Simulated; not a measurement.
## WH3SOF5: geometry relaxation (part 1 of 2)

System: WH3SOF5.
Method: RHF/def2-SVP.

The run did not end well. The input holds or restrains some coordinates. It belongs to a series of runs on one base structure; here: pulled along the bonds that form and break, towards end B.

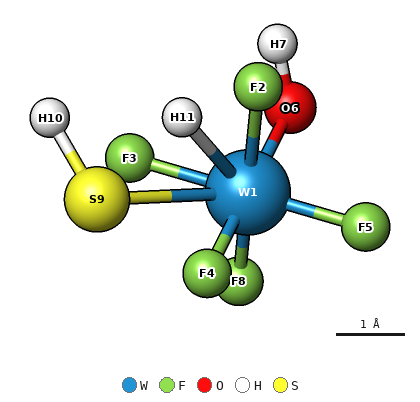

**Figure 1.** The structure as given in the input (ball-and-stick view, seen at a tilt; atoms are numbered from 1 in the order of the input). Sticks mark near contacts. Bond lengths as drawn: F–W 1.85 to 2.20 Å, H–O 1.01 Å, H–S 1.40 Å, H–W 2.41 Å, O–W 1.94 Å and S–W 2.72 Å.

The input:
```yaml
crystal:
  periodic: [false, false, false]
  atoms:
    - { symbol: W, position_ang: [0.0, 0.0, 0.0] }
    - { symbol: F, position_ang: [0.0, 0.0, 2.2] }
    - { symbol: F, position_ang: [1.85, 0.0, 0.0] }
    - { symbol: F, position_ang: [0.0, 1.85, 0.0] }
    - { symbol: F, position_ang: [-1.85, 0.0, 0.0] }
    - { symbol: O, position_ang: [0.0, -1.94, 0.0] }
    - { symbol: H, position_ang: [0.3816, -2.2771, 0.8723] }
    - { symbol: F, position_ang: [0.0, 0.0, -1.85] }
    - { symbol: S, position_ang: [1.7875, 1.8621, 0.8577] }
    - { symbol: H, position_ang: [2.8002, 1.2341, 1.5926] }
    - { symbol: H, position_ang: [0.8719, 0.9082, 2.0512] }
basis:
  gaussian: { orbitals: def2-SVP }
hamiltonian:
  xc: hf
relax:
  f_tol: 0.15
  max_steps: 25
  restrain:
    - { distance: [0, 8], at: 2.42, k: 30.0 }
    - { distance: [10, 1], at: 0.92, k: 30.0 }
    - { distance: [0, 1], at: 3.05, k: 30.0 }
    - { distance: [10, 8], at: 2.6, k: 30.0 }
```

Hardware: 4 threads of Arm Neoverse V1, 24 GiB of memory available, shared host.

Run as:
```bash
dft run input.yaml --threads 4 --pin off --max-ram 5120MiB --backend cpu --events-out ev --progress --plain --runs-dir out
```

Log:
```
The last accepted step is kept in [file] (removed where the run ends without a failure and the disk answers)
Engine: dft, aarch64-unknown-linux-gnu
Functional definition: HF
  exchange = exact_x
  correlation = 0
1522 factors; integrals over basis functions are off by at most 3.7e-4 eV
mean field evaluation 1: about -28203.1904 eV, gradient 8.4e1 eV
mean field evaluation 2: about -28203.5256 eV, gradient 8.5e1 eV
mean field evaluation 4: about -28216.2533 eV, gradient 2.5e1 eV
mean field evaluation 8: about -28218.0954 eV, gradient 2.0e0 eV
mean field evaluation 16: about -28218.2224 eV, gradient 1.8e-1 eV
mean field evaluation 32: about -28215.4763 eV, gradient 1.5e0 eV
mean field evaluation 64: about -28216.3031 eV, gradient 7.6e0 eV
mean field evaluation 96: about -28218.2212 eV, gradient 3.0e-1 eV
mean field -28218.22350013 eV, -1037.0005866311 hartree, gradient 2.5e-5 eV, S^2 0.000000; 1 other end points of the search recorded, 0 dependent functions left out
the calculation of the forces begins
reference -28218.22350013 eV, -1037.0005866311 hartree; 43, 43 occupied and 106, 106 virtual orbitals, 1522 factors
relax step   1: F+E_penalty+E_count = -28218.22350013 eV  Δ(F+E_penalty+E_count) = +0.000e0 eV  max|allowed force component| = 7.612e0 eV/Å  E_restraint = 24.05748970 eV  max|allowed force component, restraints' pulls added| = 2.269e1 eV/Å  Δτ_max = 0.0000 Å  (182 SCF iters, accepted)
  distance W 0 - S 8 = 2.7200 Å
  distance H 10 - F 1 = 1.2677 Å
  distance W 0 - F 1 = 2.2000 Å
  distance H 10 - S 8 = 1.7812 Å
these checks for a lower state are left out or cut short: starts, cluster_reference, orbital_swaps, neighbouring_geometries, increment
1522 factors; integrals over basis functions are off by at most 6.5e-4 eV
mean field -28218.93884238 eV, -1037.0268749736 hartree, gradient 1.5e-5 eV, S^2 0.000000; 0 other end points of the search recorded, 0 dependent functions left out
[... from here on the field's lines of each further geometry are left out, up to the last ...]
relax step   2: F+E_penalty+E_count = -28218.93884238 eV  Δ(F+E_penalty+E_count) = -7.153e-1 eV  max|allowed force component| = 5.629e0 eV/Å  E_restraint = 11.20996457 eV  max|allowed force component, restraints' pulls added| = 1.478e1 eV/Å  Δτ_max = 0.1947 Å  (75 SCF iters, accepted)
relax step   3: F+E_penalty+E_count = -28220.11627855 eV  Δ(F+E_penalty+E_count) = -1.177e0 eV  max|allowed force component| = 5.882e0 eV/Å  E_restraint = 4.34988698 eV  max|allowed force component, restraints' pulls added| = 1.057e1 eV/Å  Δτ_max = 0.1947 Å  (71 SCF iters, accepted)
relax step   4: F+E_penalty+E_count = -28222.09390576 eV  Δ(F+E_penalty+E_count) = -1.978e0 eV  max|allowed force component| = 3.521e0 eV/Å  E_restraint = 1.05894911 eV  max|allowed force component, restraints' pulls added| = 5.422e0 eV/Å  Δτ_max = 0.1934 Å  (58 SCF iters, accepted)
relax step   5: F+E_penalty+E_count = -28223.67002992 eV  Δ(F+E_penalty+E_count) = -1.576e0 eV  max|allowed force component| = 1.820e0 eV/Å  E_restraint = 0.02141460 eV  max|allowed force component, restraints' pulls added| = 1.147e0 eV/Å  Δτ_max = 0.1936 Å  (51 SCF iters, accepted)
relax step   6: F+E_penalty+E_count = -28224.31642380 eV  Δ(F+E_penalty+E_count) = -6.464e-1 eV  max|allowed force component| = 1.646e0 eV/Å  E_restraint = 0.01454064 eV  max|allowed force component, restraints' pulls added| = 2.104e0 eV/Å  Δτ_max = 0.1949 Å  (49 SCF iters, accepted)
relax step   7: F+E_penalty+E_count = -28224.60377908 eV  Δ(F+E_penalty+E_count) = -2.874e-1 eV  max|allowed force component| = 1.911e0 eV/Å  E_restraint = 0.01060288 eV  max|allowed force component, restraints' pulls added| = 2.479e0 eV/Å  Δτ_max = 0.1946 Å  (45 SCF iters, accepted)
relax step   8: F+E_penalty+E_count = -28224.92284586 eV  Δ(F+E_penalty+E_count) = -3.191e-1 eV  max|allowed force component| = 1.033e0 eV/Å  E_restraint = 0.00188445 eV  max|allowed force component, restraints' pulls added| = 1.125e0 eV/Å  Δτ_max = 0.2000 Å  (48 SCF iters, accepted)
relax step   9: F+E_penalty+E_count = -28225.07526606 eV  Δ(F+E_penalty+E_count) = -1.524e-1 eV  max|allowed force component| = 1.794e0 eV/Å  E_restraint = 0.00731843 eV  max|allowed force component, restraints' pulls added| = 1.794e0 eV/Å  Δτ_max = 0.1939 Å  (50 SCF iters, accepted)
relax step  10: F+E_penalty+E_count = -28225.19967654 eV  Δ(F+E_penalty+E_count) = -1.244e-1 eV  max|allowed force component| = 7.779e-1 eV/Å  E_restraint = 0.00698134 eV  max|allowed force component, restraints' pulls added| = 7.779e-1 eV/Å  Δτ_max = 0.1999 Å  (44 SCF iters, accepted)
relax step  11: F+E_penalty+E_count = -28225.21698331 eV  Δ(F+E_penalty+E_count) = -1.731e-2 eV  max|allowed force component| = 7.252e-1 eV/Å  E_restraint = 0.00754011 eV  max|allowed force component, restraints' pulls added| = 4.864e-1 eV/Å  Δτ_max = 0.1945 Å  (46 SCF iters, accepted)
relax step  12: F+E_penalty+E_count = -28225.28707864 eV  Δ(F+E_penalty+E_count) = -7.010e-2 eV  max|allowed force component| = 7.286e-1 eV/Å  E_restraint = 0.00794402 eV  max|allowed force component, restraints' pulls added| = 4.048e-1 eV/Å  Δτ_max = 0.1992 Å  (49 SCF iters, accepted)
relax step  13: F+E_penalty+E_count = -28225.31850275 eV  Δ(F+E_penalty+E_count) = -3.142e-2 eV  max|allowed force component| = 7.333e-1 eV/Å  E_restraint = 0.00749528 eV  max|allowed force component, restraints' pulls added| = 4.473e-1 eV/Å  Δτ_max = 0.0769 Å  (45 SCF iters, accepted)
relax step  14: F+E_penalty+E_count = -28225.34062810 eV  Δ(F+E_penalty+E_count) = -2.213e-2 eV  max|allowed force component| = 1.274e0 eV/Å  E_restraint = 0.01051750 eV  max|allowed force component, restraints' pulls added| = 1.378e0 eV/Å  Δτ_max = 0.1957 Å  (50 SCF iters, accepted)
relax step  15: F+E_penalty+E_count = -28225.39849343 eV  Δ(F+E_penalty+E_count) = -5.787e-2 eV  max|allowed force component| = 1.035e0 eV/Å  E_restraint = 0.00937801 eV  max|allowed force component, restraints' pulls added| = 1.021e0 eV/Å  Δτ_max = 0.0765 Å  (44 SCF iters, accepted)
relax step  16: F+E_penalty+E_count = -28225.51823130 eV  Δ(F+E_penalty+E_count) = -1.197e-1 eV  max|allowed force component| = 6.768e-1 eV/Å  E_restraint = 0.01098126 eV  max|allowed force component, restraints' pulls added| = 5.574e-1 eV/Å  Δτ_max = 0.1945 Å  (45 SCF iters, accepted)
relax step  17: F+E_penalty+E_count = -28225.59572281 eV  Δ(F+E_penalty+E_count) = -7.749e-2 eV  max|allowed force component| = 9.314e-1 eV/Å  E_restraint = 0.00922906 eV  max|allowed force component, restraints' pulls added| = 5.332e-1 eV/Å  Δτ_max = 0.2000 Å  (46 SCF iters, accepted)
relax step  18: F+E_penalty+E_count = -28225.60202056 eV  Δ(F+E_penalty+E_count) = -6.298e-3 eV  max|allowed force component| = 8.684e-1 eV/Å  E_restraint = 0.00924942 eV  max|allowed force component, restraints' pulls added| = 4.608e-1 eV/Å  Δτ_max = 0.0175 Å  (47 SCF iters, accepted)
relax step  19: F+E_penalty+E_count = -28225.55462750 eV  Δ(F+E_penalty+E_count) = +4.739e-2 eV  max|allowed force component| = 2.856e0 eV/Å  E_restraint = 0.03645016 eV  max|allowed force component, restraints' pulls added| = 3.753e0 eV/Å  Δτ_max = 0.1955 Å  (47 SCF iters, rejected (line search))
relax step  20: F+E_penalty+E_count = -28225.62999593 eV  Δ(F+E_penalty+E_count) = -2.798e-2 eV  max|allowed force component| = 7.704e-1 eV/Å  E_restraint = 0.01067360 eV  max|allowed force component, restraints' pulls added| = 2.585e-1 eV/Å  Δτ_max = 0.0977 Å  (45 SCF iters, accepted)
relax step  21: F+E_penalty+E_count = -28225.65027129 eV  Δ(F+E_penalty+E_count) = -2.028e-2 eV  max|allowed force component| = 8.209e-1 eV/Å  E_restraint = 0.01310239 eV  max|allowed force component, restraints' pulls added| = 5.233e-1 eV/Å  Δτ_max = 0.0960 Å  (44 SCF iters, accepted)
relax step  22: F+E_penalty+E_count = -28225.67351674 eV  Δ(F+E_penalty+E_count) = -2.325e-2 eV  max|allowed force component| = 8.111e-1 eV/Å  E_restraint = 0.01470782 eV  max|allowed force component, restraints' pulls added| = 4.541e-1 eV/Å  Δτ_max = 0.1500 Å  (45 SCF iters, accepted)
relax step  23: F+E_penalty+E_count = -28225.63807703 eV  Δ(F+E_penalty+E_count) = +3.544e-2 eV  max|allowed force component| = 1.600e0 eV/Å  E_restraint = 0.01538211 eV  max|allowed force component, restraints' pulls added| = 1.600e0 eV/Å  Δτ_max = 0.1961 Å  (45 SCF iters, rejected (line search))
the calculation of the forces begins
reference -28225.68642180 eV, -1037.2748439436 hartree; 43, 43 occupied and 106, 106 virtual orbitals, 1528 factors
relax step  24: F+E_penalty+E_count = -28225.68642180 eV  Δ(F+E_penalty+E_count) = -1.291e-2 eV  max|allowed force component| = 8.633e-1 eV/Å  E_restraint = 0.01507046 eV  max|allowed force component, restraints' pulls added| = 3.855e-1 eV/Å  Δτ_max = 0.0980 Å  (45 SCF iters, accepted)
  distance W 0 - S 8 = 2.4132 Å
  distance H 10 - F 1 = 0.9102 Å
  distance W 0 - F 1 = 3.0787 Å
  distance H 10 - S 8 = 2.6062 Å
these checks for a lower state are left out or cut short: starts, cluster_reference, orbital_swaps, neighbouring_geometries, increment
1528 factors; integrals over basis functions are off by at most 1.1e-3 eV
mean field -28225.69426898 eV, -1037.2751323222 hartree, gradient 2.6e-5 eV, S^2 0.000000; 0 other end points of the search recorded, 0 dependent functions left out
the calculation of the forces begins
reference -28225.69426898 eV, -1037.2751323222 hartree; 43, 43 occupied and 106, 106 virtual orbitals, 1528 factors
relax step  25: F+E_penalty+E_count = -28225.69426898 eV  Δ(F+E_penalty+E_count) = -7.847e-3 eV  max|allowed force component| = 8.814e-1 eV/Å  E_restraint = 0.01589308 eV  max|allowed force component, restraints' pulls added| = 6.473e-1 eV/Å  Δτ_max = 0.0975 Å  (44 SCF iters, accepted)
```

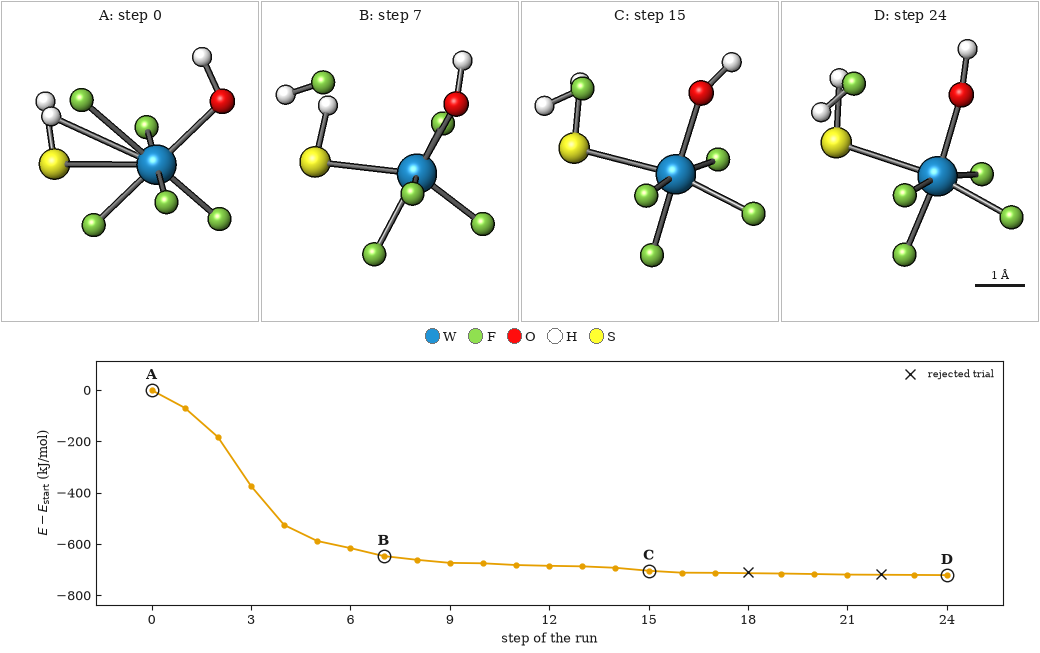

**Figure 2.** Frames of the restrained relaxation (ball-and-stick view, seen at an oblique angle) above the curves, on which the letters mark them (the first geometry is step 0 here and step 1 in the log).

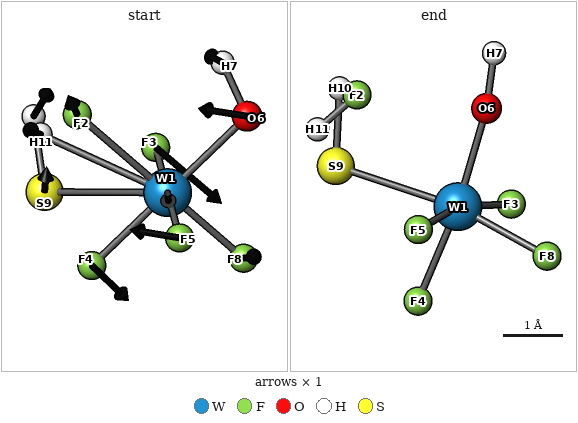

**Figure 3.** Before (left) and after (right) the restrained relaxation, at one scale (ball-and-stick view, seen at an oblique angle). The black arrows give the displacements, at true length. The relaxation stopped without meeting its thresholds, so the last structure isn't shown to be converged. Over 24 geometry steps the energy falls by 720.8 kJ/mol. Largest force component: 7.6 eV/Å at the start, 0.88 eV/Å at the end. The line search rejected the trial steps at points 18, 22 (counted from 0) and went back. The largest move after the best rigid fit is that of F3, 1.57 Å. By element the largest moves are F 1.57 Å, H 1.26 Å, O 1.06 Å, W 0.58 Å, S 0.49 Å. Among the contacts that change: W1–F2 2.200 → 3.079 Å, W1–H11 2.407 → 3.145 Å, F2–H11 1.268 → 0.910 Å, W1–S9 2.720 → 2.413 Å. New bonds form: F2–H11 (1.27 → 0.91 Å). Bonds break: W1–F2 (2.20 → 3.08 Å). Among the angles that change: F8–W1–S9 108.4° → 169.4°, W1–O6–H7 109.5° → 170.1°, F3–W1–S9 48.9° → 94.1°. (Atoms are counted from 1 in the order of the input.)

```
  distance W 0 - S 8 = 2.4127 Å
  distance H 10 - F 1 = 0.9102 Å
  distance W 0 - F 1 = 3.0794 Å
  distance H 10 - S 8 = 2.6065 Å
Unfinished report: {"positions_ang":[[0.3495688576096477,0.2617088909282726,-0.3529044332119785],[-0.08040281308668844,-0.21008916429059205,2.6596507853300766],[1.6878976003555086,-0.007139886736815645,-1.5950289733691125],[0.18558888219322267,1.9578542583081289,-1.0601706311412402],[-1.2279012363750912,0.5781902857635365,0.5391281924661429],[0.7541039962056604,-1.2867356647727604,0.44398977124225164],[1.0808425618061803,-2.0286836227700142,0.9579168594798428],[-0.7649711541861531,-0.41642535336429287,-1.678993084897394],[1.7573531582433248,1.525284278365962,1.14465051058381],[2.243360375869756,0.5676869667822146,1.9430406461324374],[-0.1442402286353683,0.6956490117863617,2.7225203573851653]],"unchecked":["starts","cluster_reference","orbital_swaps","neighbouring_geometries","increment"],"mean_field":{"relativity":"none","state":{"energy":{"ev":-28225.694268978023,"hartree":-1037.2751323222121},"converged":true,"gradient_ev":0.000025733688157716892,"stability":{"kind":"minimum","curvature_ev":17.952522978688712},"curvature_floor_ev":0.00030000000000000003,"spin_squared":-4.263256414560601e-14},"others":[],"fillings":{"estimated":0,"unestimated":0,"tried":0,"untried":0,"excluded_magnetic_sites":0},"n_dropped_functions":0,"n_trapped_functions":0,"passes":{"evaluations":5,"products":39},"factors":{"origin":"Cholesky decomposition","count":1528,"bound_ev":0.001112306607866584},"gradient_stop_ev":0.00009,"reference_kind":"stationary","symmetry":{"irreps":["A"],"axes":[[0.9992698276678014,0.02862313706390096,-0.025308645506699944],[-0.028648246675540043,0.9995893561940936,-0.0006300364232164778],[0.025280219049289766,0.0013546247075517058,0.9996794863938749]],"occupied":[{"A":43},{"A":43}]},"held":{"pivots":1522,"left_out":0,"joined":6},"density_repulsion":{"missed_ev":0.00002220484136096544,"excess_ev":2.2966884762611648e-7,"most_excess_ev":0.0002322,"are_drawn_again":false,"n_first_factors":1528,"energy_change_ev":0.0,"n_dropped_ends":0}},"factors":{"origin":"Cholesky decomposition","count":1528,"bound_ev":0.001112306607866584},"n_frozen":0,"n_occupied":[43,43],"n_virtual":[106,106],"reference":{"ev":-28225.694268978023,"hartree":-1037.2751323222121},"total":{"ev":-28225.694268978023,"hartree":-1037.2751323222121},"forces_ev_per_angstrom":[[0.32662857590504857,0.10122583826887399,-0.7837640823631716],[-0.15053352061443126,0.17757002129674637,0.8813826033778769],[-0.031638822135874996,0.012380709679695134,0.04135560016181902],[-0.02269512540628125,-0.010529799756359112,0.060494913799484226],[-0.00333950771631302,0.008591709560833605,0.034091243984192256],[0.28333186291727763,-0.5884825362626924,0.3186717453054516],[-0.3240591607235182,0.6473480457716829,-0.36046326763215625],[0.02592710938301869,0.005967004242520162,0.016581878491418667],[0.10331850667663803,0.0029015264843761973,-0.16099074258655657],[-0.08852057492463042,0.016977145017895788,-0.12707550241977117],[-0.11841934337017439,-0.3739496643053872,0.0797156098723691]],"charge_distribution":{"dipole_moment_e_ang":[0.3872704004393732,-0.5881181548220302,0.8728111787895237],"mulliken_charges_e":[2.356060746173341,-0.25379147639342214,-0.4599786154118899,-0.46367456761840664,-0.46360105550946606,-0.5226145456118303,0.2812036677536298,-0.4687766549629728,-0.3843397063791123,0.102419152534175,0.27709305542593354],"lowdin_charges_e":[-0.41390675622183437,0.12034385191975794,-0.03028304420045913,-0.023044721375711674,-0.02809150241304792,0.16081813251794497,0.0501370404721323,-0.0506616345140678,0.27786422711960057,-0.0007229826075207946,-0.06245261069677932]},"n_threads":4,"memory_gib":4.261363637633622,"seconds":{"hamiltonian":1.962908936,"orbitals":0.0,"second_order":0.0,"solver_start":0.0,"cycles":0.0,"cycle":0.0,"perturbative":0.0,"full_ci_increment":0.0,"forces":0.0}}
this run last wrote the structure of step 25 to [file]
Error: geometry relaxation did not converge after 25 steps: max|allowed force component| = 8.81e-1 eV/Å without the restraints, 6.47e-1 eV/Å with the forces of `relax.restrain` added, the figure compared with `relax.f_tol` (threshold 1.5e-1). Raise `relax.max_steps` over both its present limit and 25, loosen `relax.f_tol`, or start from a geometry closer to equilibrium; or lower a very stiff `relax.restrain[].k`, which can take fewer steps but ends farther from `at`. Where this run's directory can be resumed (`checkpoint.write`), a resume goes on for up to `relax.max_steps` more
```

Trajectory as extended XYZ (Å, eV, eV/Å), 25 frames, from step=1 to step=25:
```
11
Properties=species:S:1:pos:R:3:forces:R:3 step=1 energy=-28218.22350
W     0.0000    0.0000    0.0000   -1.5646  -3.7732   0.2757
F     0.0000    0.0000    2.2000    1.1718   0.8623  -1.5902
F     1.8500    0.0000    0.0000    2.4068  -5.5856  -3.1997
F     0.0000    1.8500    0.0000   -5.3060   2.8480  -3.3973
F    -1.8500    0.0000    0.0000    0.5858   0.5680   0.5422
O     0.0000   -1.9400    0.0000    1.6548   1.7001   3.3390
H     0.3816   -2.2771    0.8723   -1.1686   0.2613  -2.4543
F     0.0000    0.0000   -1.8500    0.2835   0.3820   0.9863
S     1.7875    1.8621    0.8577    2.8907   1.6637   7.6124
H     2.8002    1.2341    1.5926   -0.1860   0.7597  -1.1736
H     0.8719    0.9082    2.0512   -0.7682   0.3136  -0.9405
11
Properties=species:S:1:pos:R:3:forces:R:3 step=2 energy=-28218.93884
W     0.0399    0.0290   -0.1015   -1.3767  -2.7137   3.0485
F     0.0220    0.0184    2.3726    3.0030   2.9362  -2.0537
F     1.8836   -0.0564   -0.0409    2.8085  -5.5865  -2.7629
F    -0.0476    1.8844   -0.0409   -5.3712   2.5979  -3.1690
F    -1.8318    0.0085    0.0036    0.9931   0.4466   0.5324
O     0.0136   -1.9134    0.0194    0.9833   1.9891   2.3164
H     0.3746   -2.2769    0.8593   -0.6736   0.1157  -1.6078
F     0.0044    0.0054   -1.8741    0.5614   0.6159  -1.5989
S     1.8278    1.8887    0.7823    2.3253   1.3520   5.6288
H     2.7970    1.2459    1.5747   -0.4116   0.6311  -1.3425
H     0.7578    0.8038    2.1693   -2.8416  -2.3842   1.0088
```

Time and hardware: the run behind this (11 atoms in its input) lasted 59 s of wall time on 4 threads of Arm Neoverse V1. The machine was shared, and the program was a development build.
